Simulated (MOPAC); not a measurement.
**Geometry relaxation of KHO**

- system: KHO, SMILES [OH][K]
- method: PM6-ORG, closed shell, dispersion built in (MOPAC 23.2.5)

The atoms were displaced at random from an optimised geometry.

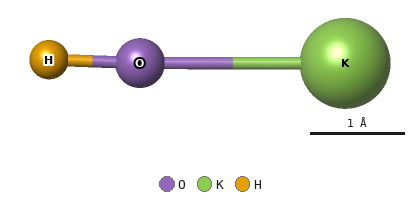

Figure 1. The starting structure (ball-and-stick view, seen at a tilt). Sticks mark near contacts. Bond lengths as drawn: H–O 0.97 Å and K–O 2.20 Å.

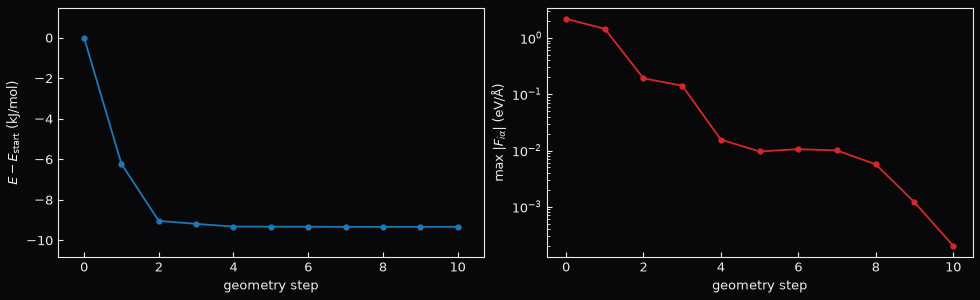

Figure 2. Progress of the relaxation, step by step (steps are counted from 0).

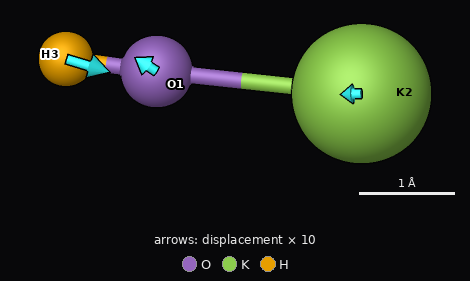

Figure 3. The starting structure with the displacements as teal arrows, magnified 10 times (ball-and-stick view, seen at a tilt). The two geometries are laid on each other by the best rigid fit. The largest move after the best rigid fit is that of H3, 0.050 Å. By element the largest moves are H 0.050 Å, O 0.029 Å, K 0.024 Å. Among the contacts that change: O1–H3 0.975 → 0.901 Å. Among the angles that change: K2–O1–H3 177.9° → 180.0°. Over 10 geometry steps the energy falls by 9.33 kJ/mol. The largest force component goes from 2.2 to 0.0002 eV/Å. (Atoms are counted from 1 in the order of the input.)

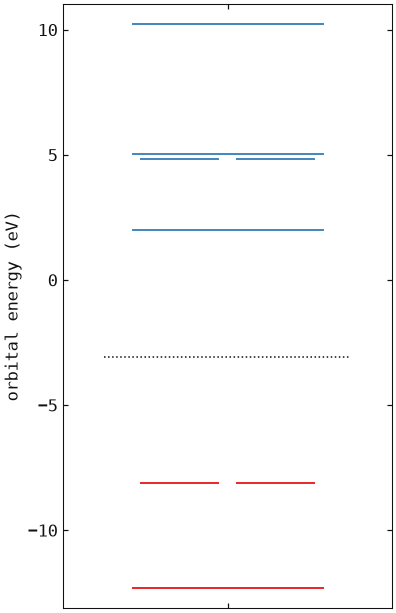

Figure 4. Orbital energies near the frontier; the dotted line parts filled from empty levels, and levels within 0.02 eV of each other stand side by side. Highest filled −8.13 eV, lowest empty 2.01 eV, 10.14 eV apart.

The input that produced these results follows, with the program's output.

### Input (job.mop)
```
PM6-ORG CYCLES=300 DISP GNORM=0.01 GRADIENTS PRECISE AUX(PRECISION=6) THREADS=1
job HKO

O -0.357946 1 0.048988 1 -0.176437 1
K 1.569808 1 -0.320801 1 0.808831 1
H -1.199349 1 0.201361 1 -0.643892 1
```

Launch command:
```bash
mopac job.mop
```

### What the program printed
```
MOPAC v23.2.5
PM6-ORG CALCULATION RESULTS

 *  PM6-ORG    - The PM6-ORG Hamiltonian to be used
 *  PRECISE    - TIGHTER CRITERIA TO BE USED
 *  THREADS=1  - MULTI-THREADING NOT USED
 *  CYCLES=    - DO A MAXIMUM OF 300 STEPS
 *  GNORM      - EXIT WHEN GRADIENT NORM DROPS BELOW 0.010
 *  AUX        - OUTPUT AUXILIARY INFORMATION
 *  GRADIENTS  - ALL GRADIENTS TO BE PRINTED
 *  DISP       - PRINT DISPERSION AND HYDROGEN BOND ENERGIES
PM6-ORG CYCLES=300 DISP GNORM=0.01 GRADIENTS PRECISE AUX(PRECISION=6) THREADS=1
 job HKO

   ATOM   CHEMICAL          X               Y               Z
  NUMBER   SYMBOL      (ANGSTROMS)     (ANGSTROMS)     (ANGSTROMS)

     1       O         -0.35794600  *   0.04898800  *  -0.17643700  *
     2       K          1.56980800  *  -0.32080100  *   0.80883100  *
     3       H         -1.19934900  *   0.20136100  *  -0.64389200  *

          CARTESIAN COORDINATES

    NO.       ATOM           X           Y           Z

     1         O         -0.3579      0.0490     -0.1764
     2         K          1.5698     -0.3208      0.8088
     3         H         -1.1993      0.2014     -0.6439

           Empirical Formula: H O K  =     3 atoms

      MOLECULAR POINT GROUP   :   C2v

      RHF CALCULATION, NO. OF DOUBLY OCCUPIED LEVELS = 4

          Geometry optimization using EF

          DIAGONAL MATRIX USED AS START HESSIAN

 CYCLE:     1 TIME:   0.008 TIME LEFT:  2.00D  GRAD.:    81.946 HEAT: -44.75273
 CYCLE:     2 TIME:   0.000 TIME LEFT:  2.00D  GRAD.:    48.854 HEAT: -46.24021
 CYCLE:     3 TIME:   0.000 TIME LEFT:  2.00D  GRAD.:     6.970 HEAT: -46.91290
 CYCLE:     4 TIME:   0.000 TIME LEFT:  2.00D  GRAD.:     5.034 HEAT: -46.94764
 CYCLE:     5 TIME:   0.000 TIME LEFT:  2.00D  GRAD.:     0.521 HEAT: -46.98001
 CYCLE:     6 TIME:   0.000 TIME LEFT:  2.00D  GRAD.:     0.366 HEAT: -46.98101
 CYCLE:     7 TIME:   0.000 TIME LEFT:  2.00D  GRAD.:     0.369 HEAT: -46.98180
 CYCLE:     8 TIME:   0.008 TIME LEFT:  2.00D  GRAD.:     0.367 HEAT: -46.98278
 CYCLE:     9 TIME:   0.000 TIME LEFT:  2.00D  GRAD.:     0.195 HEAT: -46.98278
 CYCLE:    10 TIME:   0.000 TIME LEFT:  2.00D  GRAD.:     0.045 HEAT: -46.98240
 CYCLE:    11 TIME:   0.000 TIME LEFT:  2.00D  GRAD.:     0.006 HEAT: -46.98249

     GRADIENT =  0.00617 IS LESS THAN CUTOFF =  0.01000

 -------------------------------------------------------------------------------
 PM6-ORG CYCLES=300 DISP GNORM=0.01 GRADIENTS PRECISE AUX(PRECISION=6) THREADS=1
 job HKO

     GEOMETRY OPTIMISED USING EIGENVECTOR FOLLOWING (EF).
     SCF FIELD WAS ACHIEVED

                              PM6-ORG CALCULATION

          FINAL HEAT OF FORMATION =        -46.98249 KCAL/MOL =    -196.57474 KJ/MOL

          TOTAL ENERGY            =      -7304.02156 KCAL/MOL = ELECTRONIC ENERGY + CORE-CORE REPULSION
          ENERGY OF ATOMS         =       7261.24231 KCAL/MOL
                              SUM =        -42.77925 KCAL/MOL
          DISPERSION ENERGY       =         -4.20324 KCAL/MOL
                              SUM =        -46.98249 KCAL/MOL = FINAL HEAT OF FORMATION

          TOTAL ENERGY            =       -316.73235 EV
          ELECTRONIC ENERGY       =       -432.96353 EV
          CORE-CORE REPULSION     =        116.23118 EV
          COSMO AREA              =        135.47 SQUARE ANGSTROMS
          COSMO VOLUME            =        144.95 CUBIC ANGSTROMS

          GRADIENT NORM           =          0.00617          =       0.00356 PER ATOM
          IONIZATION POTENTIAL    =          8.130900 EV
          HOMO LUMO ENERGIES (EV) =         -8.131  2.005
          NO. OF FILLED LEVELS    =          4
          MOLECULAR WEIGHT        =         56.1056         POINT GROUP:  C*v

          MOLECULAR DIMENSIONS (Angstroms)

            Atom       Atom       Distance
            H     3    K     2     3.09778
            O     1    K     2     0.00006
            H     3    O     1     0.00000

          SCF CALCULATIONS        =         13

          WALL-CLOCK TIME         =      0.016 SECONDS
          COMPUTATION TIME        =      0.018 SECONDS

       FINAL  POINT  AND  DERIVATIVES

   PARAMETER     ATOM    TYPE            VALUE        GRADIENT
      1          1  O    CARTESIAN X    -0.360988     -0.004687  KCAL/ANGSTROM
      2          1  O    CARTESIAN Y     0.047507      0.001237  KCAL/ANGSTROM
      3          1  O    CARTESIAN Z    -0.186550     -0.000994  KCAL/ANGSTROM
      4          2  K    CARTESIAN X     1.563835      0.001555  KCAL/ANGSTROM
      5          2  K    CARTESIAN Y    -0.319289     -0.000407  KCAL/ANGSTROM
      6          2  K    CARTESIAN Z     0.807296      0.000346  KCAL/ANGSTROM
      7          3  H    CARTESIAN X    -1.150030      0.003131  KCAL/ANGSTROM
      8          3  H    CARTESIAN Y     0.197847     -0.000830  KCAL/ANGSTROM
      9          3  H    CARTESIAN Z    -0.594041      0.000648  KCAL/ANGSTROM

   ATOM   CHEMICAL          X               Y               Z
  NUMBER   SYMBOL      (ANGSTROMS)     (ANGSTROMS)     (ANGSTROMS)

     1       O         -0.36098793  *   0.04750664  *  -0.18654962  *
     2       K          1.56383534  *  -0.31928912  *   0.80729604  *
     3       H         -1.15002974  *   0.19784661  *  -0.59404092  *

                             CARTESIAN COORDINATES

   1    O       -0.360987929     0.047506640    -0.186549623
   2    K        1.563835344    -0.319289121     0.807296044
   3    H       -1.150029739     0.197846610    -0.594040923

           Empirical Formula: H O K  =     3 atoms

      MOLECULAR POINT GROUP   :   C*v

                  EIGENVALUES
 -35.23551 -12.32810  -8.13090  -8.13090   2.00533   4.81009   4.81009   5.03468
  10.20982

              NET ATOMIC CHARGES AND DIPOLE CONTRIBUTIONS

  ATOM NO.   TYPE          CHARGE      No. of ELECS.   s-Pop       p-Pop
    1          O          -1.164415        7.1644     1.86047     5.30395
    2          K           0.823847        0.1762     0.00000     0.17615
    3          H           0.340568        0.6594     0.65943
 DIPOLE           X         Y         Z       TOTAL
 POINT-CHG.     6.326    -1.206     3.266     7.221
 HYBRID        -0.214     0.041    -0.111     0.244
 SUM            6.112    -1.165     3.156     6.976

          ATOMIC ORBITAL ELECTRON POPULATIONS

     Atom    s        px        py        pz
    1  O   1.86047   1.51997   1.94250   1.84148
    2  K   0.00000   0.08103   0.04301   0.05210
    3  H   0.65943

 *                    *
 * JOB ENDED NORMALLY *
 *                    *

 TOTAL JOB TIME:             0.02 SECONDS

 == MOPAC DONE ==
```

### Trajectory as extended XYZ (Å, eV, eV/Å), 11 frames, from step=0 to step=10
```
3
Properties=species:S:1:pos:R:3:forces:R:3 step=0 energy=-1.94066
O    -0.3579    0.0490   -0.1764   -2.1356   0.3817  -1.2075
K     1.5698   -0.3208    0.8088   -0.0538   0.0117  -0.0218
H    -1.1993    0.2014   -0.6439    2.1894  -0.3934   1.2293
3
Properties=species:S:1:pos:R:3:forces:R:3 step=1 energy=-2.00516
O    -0.3907    0.0520   -0.2066    1.4580  -0.2803   0.7424
K     1.5839   -0.3229    0.8186   -0.3566   0.0668  -0.1890
H    -1.1568    0.2023   -0.5843   -1.1015   0.2136  -0.5535
3
Properties=species:S:1:pos:R:3:forces:R:3 step=2 energy=-2.03434
O    -0.3730    0.0493   -0.1950    0.0087   0.0003   0.0126
K     1.5746   -0.3212    0.8133   -0.1919   0.0361  -0.1011
H    -1.1693    0.2030   -0.5978    0.1833  -0.0364   0.0885
3
Properties=species:S:1:pos:R:3:forces:R:3 step=3 energy=-2.03584
O    -0.3693    0.0484   -0.1938    0.0138  -0.0001   0.0175
K     1.5716   -0.3206    0.8119   -0.1420   0.0264  -0.0760
H    -1.1653    0.2028   -0.5936    0.1282  -0.0263   0.0584
3
Properties=species:S:1:pos:R:3:forces:R:3 step=4 energy=-2.03725
O    -0.3589    0.0460   -0.1899   -0.0156   0.0064   0.0061
K     1.5632   -0.3190    0.8078    0.0087  -0.0026   0.0005
H    -1.1541    0.2017   -0.5835    0.0069  -0.0038  -0.0066
3
Properties=species:S:1:pos:R:3:forces:R:3 step=5 energy=-2.03729
O    -0.3597    0.0463   -0.1899   -0.0060   0.0042   0.0096
K     1.5637   -0.3191    0.8080   -0.0008  -0.0007  -0.0041
H    -1.1543    0.2014   -0.5847    0.0068  -0.0035  -0.0055
3
Properties=species:S:1:pos:R:3:forces:R:3 step=6 energy=-2.03732
O    -0.3603    0.0466   -0.1895    0.0006   0.0024   0.0106
K     1.5640   -0.3192    0.8080   -0.0063   0.0005  -0.0062
H    -1.1539    0.2008   -0.5867    0.0057  -0.0028  -0.0043
3
Properties=species:S:1:pos:R:3:forces:R:3 step=7 energy=-2.03737
O    -0.3612    0.0472   -0.1880    0.0063  -0.0002   0.0073
K     1.5643   -0.3193    0.8078   -0.0100   0.0016  -0.0064
H    -1.1521    0.1991   -0.5914    0.0037  -0.0014  -0.0010
3
Properties=species:S:1:pos:R:3:forces:R:3 step=8 energy=-2.03737
O    -0.3613    0.0475   -0.1869    0.0043  -0.0007   0.0027
K     1.5641   -0.3193    0.8075   -0.0057   0.0010  -0.0031
H    -1.1506    0.1981   -0.5938    0.0014  -0.0003   0.0004
3
Properties=species:S:1:pos:R:3:forces:R:3 step=9 energy=-2.03735
O    -0.3610    0.0475   -0.1864   -0.0001  -0.0001  -0.0007
K     1.5638   -0.3193    0.8072    0.0012  -0.0002   0.0008
H    -1.1497    0.1977   -0.5944   -0.0011   0.0003  -0.0001
3
Properties=species:S:1:pos:R:3:forces:R:3 step=10 energy=-2.03735
O    -0.3610    0.0475   -0.1865    0.0002  -0.0001   0.0000
K     1.5638   -0.3193    0.8073   -0.0001   0.0000   0.0000
H    -1.1500    0.1978   -0.5940   -0.0001   0.0000   0.0000
```

### Key numbers

- outcome: converged
- total energy: −11.639699 hartree
- dispersion energy: −0.006698 hartree
- heat of formation: −46.98 kcal/mol
- basis functions: 9
- largest force: 0.000 eV/Å
- HOMO: −8.13 eV
- LUMO: 2.00 eV
- dipole moment: 6.98 D
- hardware: 1 thread of Arm Neoverse V1, 24 GiB of memory available, shared host
- peak memory: 0.08 GiB

### Notes

MOPAC's energies along a path are heats of formation.
